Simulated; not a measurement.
# Gaps and forces of random alloy of the monolayer 2H MoS2-WS2 line, x = 0.64 (75 atoms) up the ladder of functionals

Aim: see how levels and forces of random alloy of the monolayer 2H MoS2-WS2 line, x = 0.64 (75 atoms) change from semilocal to hybrid functionals, and at what cost.

Program: an electronic-structure code. Level of theory: Kohn-Sham DFT, PBE, PAW (set soft_2), plane waves. Results are calculated unless marked as measured.

## 1. The structure

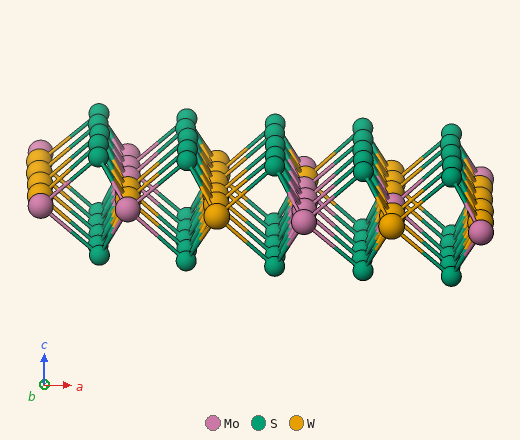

The cell as given, nearly edge on (molybdenum pink, sulfur teal, tungsten orange). Bonds to atoms that aren't drawn are left out. Some periodic images of atoms are drawn too.

The cell holds 75 atoms: 9 Mo, 50 S and 16 W. Cell: a = 15.900 Å, b = 15.900 Å, c = 18.500 Å, α = 90.0°, β = 90.0°, γ = 120.0°. It derives from MoS2 (monolayer 2H MoS2-WS2) and WS2, repeated 5×5×1. Monolayer 2H MoS2-WS2: 75 atoms, 16 of 25 Mo sites given to W at random, cell and internal coordinates interpolated linearly between the end members (Vegard's rule); not relaxed, displaced by a Gaussian of 0.02 Å. Lattice constants are starting values near those of PBE. Vacuum lies along c.

Limits known from the start: The host structure and its lattice constant were typed by rule, without a check against the phase diagram. Only the Γ point is sampled, in a cell whose shortest periodic width is 14 Å. The levels lack spin–orbit coupling, which is large for the heavy elements here.

## 2. Plane-wave single point

This run is the reference for what follows, at a cutoff of 420 eV.

input.yaml reads:

```yaml
crystal:
  lattice:
    - [15.9, 0.0, 0.0]
    - [-7.95, 13.7698, 0.0]
    - [0.0, 0.0, 18.5]
  atoms:
    - { symbol: Mo, position: [0.0016, 0.99911, 0.49943] }
    - { symbol: S, position: [0.13261, 0.06792, 0.58228] }
    - { symbol: S, position: [0.13498, 0.06556, 0.41558] }
    - { symbol: W, position: [0.00075, 0.20212, 0.49777] }
    - { symbol: S, position: [0.13265, 0.26611, 0.58599] }
    - { symbol: S, position: [0.13182, 0.26642, 0.41429] }
    - { symbol: W, position: [0.00048, 0.40085, 0.49881] }
    - { symbol: S, position: [0.13543, 0.46798, 0.58531] }
    - { symbol: S, position: [0.13397, 0.46567, 0.4151] }
    - { symbol: W, position: [0.99863, 0.59961, 0.50057] }
    - { symbol: S, position: [0.13218, 0.66609, 0.58402] }
    - { symbol: S, position: [0.13178, 0.66569, 0.41522] }
    - { symbol: W, position: [0.99876, 0.80034, 0.50179] }
    - { symbol: S, position: [0.13413, 0.86639, 0.5838] }
    - { symbol: S, position: [0.13362, 0.86912, 0.41529] }
    - { symbol: Mo, position: [0.19934, 0.00028, 0.50227] }
    - { symbol: S, position: [0.33393, 0.06756, 0.58509] }
    - { symbol: S, position: [0.33206, 0.06501, 0.41486] }
    - { symbol: W, position: [0.20016, 0.20085, 0.50091] }
    - { symbol: S, position: [0.33471, 0.26708, 0.58572] }
    - { symbol: S, position: [0.33329, 0.26849, 0.41579] }
    - { symbol: W, position: [0.19998, 0.40071, 0.49992] }
    - { symbol: S, position: [0.33586, 0.46887, 0.58713] }
    - { symbol: S, position: [0.33053, 0.46457, 0.41469] }
    - { symbol: Mo, position: [0.20084, 0.60127, 0.50034] }
    - { symbol: S, position: [0.33057, 0.66622, 0.58566] }
    - { symbol: S, position: [0.33418, 0.66777, 0.415] }
    - { symbol: Mo, position: [0.19988, 0.80027, 0.50044] }
    - { symbol: S, position: [0.33367, 0.86684, 0.58404] }
    - { symbol: S, position: [0.3339, 0.86684, 0.41646] }
    - { symbol: W, position: [0.40164, 0.00027, 0.49959] }
    - { symbol: S, position: [0.53284, 0.06728, 0.58485] }
    - { symbol: S, position: [0.53293, 0.06673, 0.41457] }
    - { symbol: W, position: [0.40055, 0.19935, 0.50132] }
    - { symbol: S, position: [0.53427, 0.26753, 0.58358] }
    - { symbol: S, position: [0.53408, 0.26774, 0.41421] }
    - { symbol: W, position: [0.39969, 0.40005, 0.49852] }
    - { symbol: S, position: [0.53434, 0.4679, 0.58383] }
    - { symbol: S, position: [0.53282, 0.46476, 0.41519] }
    - { symbol: W, position: [0.39878, 0.60163, 0.50044] }
    - { symbol: S, position: [0.53274, 0.66554, 0.58614] }
    - { symbol: S, position: [0.53446, 0.66397, 0.41657] }
    - { symbol: W, position: [0.40229, 0.80049, 0.4987] }
    - { symbol: S, position: [0.53429, 0.8664, 0.58411] }
    - { symbol: S, position: [0.53219, 0.86747, 0.41609] }
    - { symbol: Mo, position: [0.59959, 0.00076, 0.49876] }
    - { symbol: S, position: [0.73438, 0.06673, 0.58456] }
    - { symbol: S, position: [0.73384, 0.06793, 0.41605] }
    - { symbol: Mo, position: [0.60077, 0.2002, 0.50008] }
    - { symbol: S, position: [0.73428, 0.267, 0.5855] }
    - { symbol: S, position: [0.73118, 0.26313, 0.41636] }
    - { symbol: Mo, position: [0.60307, 0.40064, 0.49989] }
    - { symbol: S, position: [0.73308, 0.46649, 0.58478] }
    - { symbol: S, position: [0.73155, 0.46592, 0.41416] }
    - { symbol: Mo, position: [0.6001, 0.59957, 0.50054] }
    - { symbol: S, position: [0.73383, 0.6681, 0.58499] }
    - { symbol: S, position: [0.73471, 0.66391, 0.41454] }
    - { symbol: W, position: [0.60297, 0.80367, 0.49973] }
    - { symbol: S, position: [0.73322, 0.86634, 0.5862] }
    - { symbol: S, position: [0.73347, 0.86765, 0.41489] }
    - { symbol: W, position: [0.79863, 0.00046, 0.50054] }
    - { symbol: S, position: [0.93488, 0.06651, 0.5841] }
    - { symbol: S, position: [0.93422, 0.06702, 0.41554] }
    - { symbol: W, position: [0.80075, 0.20169, 0.5004] }
    - { symbol: S, position: [0.93654, 0.26828, 0.58548] }
    - { symbol: S, position: [0.93172, 0.26754, 0.41569] }
    - { symbol: Mo, position: [0.80178, 0.40152, 0.49957] }
    - { symbol: S, position: [0.93396, 0.46585, 0.58688] }
    - { symbol: S, position: [0.93038, 0.46411, 0.41345] }
    - { symbol: W, position: [0.79807, 0.59837, 0.50211] }
    - { symbol: S, position: [0.93195, 0.66472, 0.58597] }
    - { symbol: S, position: [0.9317, 0.66487, 0.41618] }
    - { symbol: W, position: [0.80047, 0.79937, 0.50152] }
    - { symbol: S, position: [0.93467, 0.86902, 0.58531] }
    - { symbol: S, position: [0.93537, 0.86683, 0.41392] }
kpoints:
  mp_grid: { grid: [1, 1, 1] }
hamiltonian:
  xc: pbe
scf:
  occupations: { method: fixed }
output:
  forces: true
  populations: true
  dos:
    method: { smearing: { sigma: 0.08 } }
    de: 0.1
    projected: { site_lists: { Mo: [Mo], S: [S], W: [W] } }
  eigenvalues: true
  write_density: true
  write_potential: true
  volumetric_format: npy
```

Command:

```
> dft run input.yaml --threads 8 --pin off --max-ram 15872MiB --backend cpu --events-out ev --progress --plain --runs-dir out
```

Numbers of over 12 decimals in the logs are rounded to 6 here.

Log:

```text
Engine: dft, x86_64-unknown-linux-gnu
Pseudopotentials: kind: paw
Pseudopotential: Mo, paw, valence charge 14, recommended cutoff 420 eV (normal), Mo.paw
Pseudopotential: S, paw, valence charge 6, recommended cutoff 420 eV (normal), S.paw
Pseudopotential: W, paw, valence charge 14, recommended cutoff 420 eV (normal), W.paw
[... 5 lines on functional and potentials left out ...]
Crystal: 75 atoms, lattice volume = 4050.387 Å³
Basis set: ecut = 420 eV, 79165 PW (Γ), exchange–correlation on 216×216×250 points (8 copies of the dense FFT grid, shifted against one another)
Bands: 400, of which v1, the nominal top of the filled ones, is band 325 counted from 1 (324 counted from 0)
Symmetry: 1 space group operations
Space group: P1 (ITA 1), of the structure as read, at distance tolerance 1.6e-4 Å
k-points: 1
[... 7 lines on functional and potentials left out ...]
Initial density: superposition of atomic densities (neutral atoms: chi_scale 0, normalization atom), corrected by the library's trained network
Initial wavefunctions: pseudopotential atomic-orbital guess
Functional: x = pbe(κ = 0.804, μ = 0.219515), c = pbe(β = 0.066725)
SCF iter   1: F=—  HF=-255927.628413 eV  |F-HF|=—  |Δ(HF+E_count)|=         —  Δρ=3.48e-3  dr2=7.11e-1  ethr=1.77e-3  ⟨swp⟩=6.0  Hψ=1512  notcnv=0  defer=69
preconditioner: auto → Resta (q_TF=auto, 2.011 Å⁻¹)  ε∞=3.4  [insulator: Δε(μ)=1.988 eV  Ē_g=8.042 eV  n_scr=538 (ndim 8)  ℏωp=12.4 eV  f_vac=0.638  ε∞_Penn≈3.4  vacuum switching on, ρ_ref=4.7e-3 e/Å³]
SCF iter   2: F=—  HF=-255927.749494 eV  |F-HF|=—  |Δ(HF+E_count)|=   1.21e-1  Δρ=2.51e-3  dr2=5.79e-1  ethr=1.09e-4  ⟨swp⟩=3.0  Hψ=695  notcnv=0  defer=73
SCF iter   3: F=—  HF=-255927.719940 eV  |F-HF|=—  |Δ(HF+E_count)|=   2.96e-2  Δρ=1.47e-3  dr2=6.68e-2  ethr=8.90e-5  ⟨swp⟩=4.0  Hψ=504  notcnv=0  defer=73
SCF iter   4: F=—  HF=-255927.762832 eV  |F-HF|=—  |Δ(HF+E_count)|=   4.29e-2  Δρ=7.75e-4  dr2=3.39e-2  ethr=1.03e-5  ⟨swp⟩=4.0  Hψ=520  notcnv=0  defer=73
SCF iter   5: F=—  HF=-255927.768864 eV  |F-HF|=—  |Δ(HF+E_count)|=   6.03e-3  Δρ=1.60e-4  dr2=1.71e-3  ethr=5.21e-6  ⟨swp⟩=3.0  Hψ=511  notcnv=0  defer=73
SCF iter   6: F=—  HF=-255927.768890 eV  |F-HF|=—  |Δ(HF+E_count)|=   2.54e-5  Δρ=1.03e-4  dr2=1.06e-3  ethr=2.63e-7  ⟨swp⟩=3.0  Hψ=607  notcnv=0  defer=73
SCF iter   7: F=—  HF=-255927.768769 eV  |F-HF|=—  |Δ(HF+E_count)|=   1.21e-4  Δρ=4.36e-5  dr2=1.88e-4  ethr=1.64e-7  ⟨swp⟩=2.0  Hψ=454  notcnv=0  defer=65
SCF iter   8: F=—  HF=-255927.768771 eV  |F-HF|=—  |Δ(HF+E_count)|=   2.97e-6  Δρ=2.91e-5  dr2=1.21e-4  ethr=2.90e-8  ⟨swp⟩=2.0  Hψ=516  notcnv=0  defer=62
SCF iter   9: F=—  HF=-255927.768777 eV  |F-HF|=—  |Δ(HF+E_count)|=   5.14e-6  Δρ=1.32e-5  dr2=8.12e-6  ethr=1.87e-8  ⟨swp⟩=3.0  Hψ=478  notcnv=0  defer=60
SCF iter  10: F=—  HF=-255927.770389 eV  |F-HF|=—  |Δ(HF+E_count)|=   1.61e-3  Δρ=8.44e-6  dr2=7.92e-6  ethr=1.25e-9  ⟨swp⟩=3.0  Hψ=595  notcnv=0  defer=60
SCF iter  11: F=—  HF=-255927.770388 eV  |F-HF|=—  |Δ(HF+E_count)|=   6.34e-7  Δρ=3.90e-6  dr2=1.46e-6  ethr=1.22e-9  ⟨swp⟩=2.0  Hψ=500  notcnv=0  defer=61
SCF iter  12: F=—  HF=-255927.770388 eV  |F-HF|=—  |Δ(HF+E_count)|=   2.18e-8  Δρ=1.32e-6  dr2=1.05e-7  ethr=2.25e-10  ⟨swp⟩=2.0  Hψ=476  notcnv=0  defer=61
SCF iter  13: F=-255927.770388 eV  HF=-255927.770388 eV  |F-HF|=1.50e-7  |Δ(HF+E_count)|=   1.15e-7  Δρ=7.29e-7  dr2=2.20e-8  ethr=1.54e-11  ⟨swp⟩=23.0  Hψ=3741  notcnv=0
SCF 1 converged in 13 iterations: F = -255927.770388 eV  dr2 = 2.20e-8
  greatest PAW one-centre occupation: 1.000 electrons in one spin orbital (limit 2), on the W atom at site 39 (counted from 0), in its partial waves of l = 0
SCF converged after 13 iterations
Free energy (F): -255927.770388 eV
Harris-Foulkes:  -255927.770388 eV  (|F-HF|=1.50e-7)
Internal energy: -255927.770388 eV  (E = F + TS)
E sigma→0 (E₀):  -255927.770388 eV
Fermi energy:    -0.372535 eV
--- Per-component energies (eV) ---
  E_band       = -11588.316415
  E_kinetic    = 16540.144960
  E_local      = -354445.819003  (includes V_loc(G=0)·N_el)
  E_nonlocal   = 2708.175474
  E_hartree    = 168710.104450
  E_xc         = -10790.603786
  E_vxc        = -10270.964574  (∫ρ·V_xc dr)
  E_paw        = -195822.493281  (= ΣΔE_a)
  E_vpaw       = -3540.057319  (= ΣTr[D̂ρ^β])
  E_aug_tail   = -0.000543  (compensation charges beyond the density's cutoff)
  E_ewald      = 117172.721341
  E_smearing   = -0.000000  (= −TS)
  E_closure    = 0.000000  (closes the sum)
  Σ components = -255927.770388   (vs F -255927.770388, Δ=0.00e0)
--- Forces (eV/Å), atoms counted from 1 ---
  atom   1  Mo    -0.63632453     0.29352645    -0.34543285
  atom   2  S      0.12841862    -0.03337234     1.03899995
  atom   3  S     -0.15696685     0.37776772    -0.00489856
  atom   4  W      0.05865358    -0.59046184     1.11550186
  atom   5  S     -0.09482605     0.20689888    -0.36536613
  atom   6  S      0.39119131     0.18288741    -0.01194049
  atom   7  W      0.01901094     0.23182198     0.73110333
  atom   8  S     -0.27977393    -0.11733338    -0.22817820
  atom   9  S     -0.17521592     0.33990200    -0.09332842
  atom  10  W      0.50933146    -0.54651290    -0.26025455
  atom  11  S      0.02320381     0.11419660     0.20993274
  atom  12  S     -0.02341784     0.15839303     0.14322245
  atom  13  W      0.54296230    -0.19568122    -0.76083359
  atom  14  S     -0.24457327    -0.05014349     0.63760940
[...]
atom  74  S     -0.05359229    -0.26154815     0.24166346
  atom  75  S     -0.32062018    -0.25551223     0.43427123
  max |Σ_I F_I| component: 1.38e-5 eV/Å
--- Band table (eV) ---
  k-point 0: bands = ["-74.2821", "-74.2688", "-74.2684", "-74.2647", [... 384 levels ...], "3.1553", "3.1683", "3.1913", "3.2209", "3.2420", "3.2658", "3.2692", "3.2915", "3.3275", "3.3481", "3.3666", "3.4258"]
--- Löwdin populations: 75 sites ---
  site symbol       q [e]
     0     Mo     13.7241
     1      S      6.0591
     2      S      6.0867
[...]
74      S      6.1067
  spilling = 0.008644 (of n_electrons = 650.000000)
```

Elapsed: 31 s, on 8 threads of AMD EPYC 7B13 (Zen 3), shared host; peak memory 4.9 GiB.

Read from the output:

```yaml
free_energy: -255927.7704 eV
free_energy_per_atom: -3412.3703 eV/atom
scf_cycles: 13
r_m_s_force_component: 0.3893 eV/Å
longest_force: 1.568 eV/Å
fermi_energy: -0.3725 eV
spacing_of_highest_filled_and_lowest_empty_level: 1.979 eV
potential_in_mid_vacuum_over_the_fermi_level: 5.83 eV
potential_4p5_a_over_the_upper_face: 5.83 eV
potential_4p5_a_under_the_lower_face: 5.829 eV
spilling_of_the_projection: 0.008644
```

The r.m.s. force component of 0.39 eV/Å sets the scale for the differences below.

(Continued in part 2 of 3.)

[Logs are printed without paths, hosts, clocks, repeated set-up lines and the standing remarks that a program may print on its own settings, such as how far it seeks lower states.]

[Hosts, paths, dates, database ids (printed as entryN), source tags and the programs' standing remarks are cut or masked in the printed files.]
